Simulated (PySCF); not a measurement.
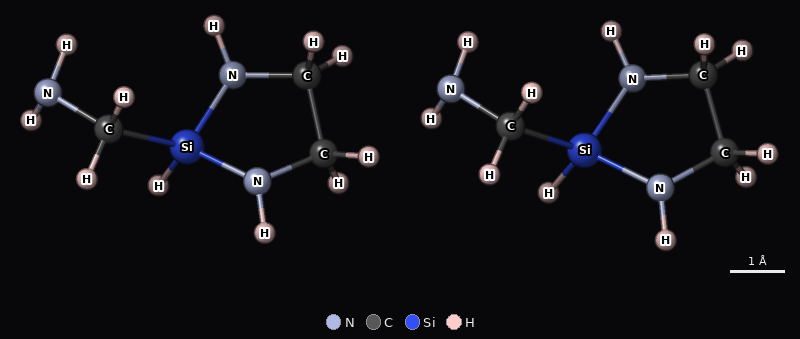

Two geometries of C₃H₁₁N₃Si, drawn at one scale. One is the start of a relaxation, the other its converged end. A ball-and-stick model, seen at a tilt.

Computed with PBE0-D3(BJ)/def2-SVP geometry optimisation, gas phase in PySCF 2.14.0, density-fitted response routines. 

Which one is relaxed?

The right one is the relaxed one. The start comes from GFN2-xTB. Its atoms were then displaced at random by about 0.01 Å. The atom that moves furthest after the best rigid fit is an H atom (0.24 Å). Largest moves by element: H 0.24 Å, N 0.18 Å, C 0.10 Å, Si 0.08 Å. Near-neighbour distances that change, for instance: N–Si 1.678 → 1.740 Å, N–Si 1.707 → 1.742 Å, H–N 1.050 → 1.018 Å, C–Si 1.915 → 1.888 Å. Bond angles that change, for instance: C–N–H 109.0° → 115.6°, N–Si–H 106.0° → 111.7°, C–Si–N 111.8° → 115.8°. The energy falls by 25.7 kJ/mol in 8 geometry steps. Cost: 98 s on 1 thread of Arm Neoverse V1, on a shared host.
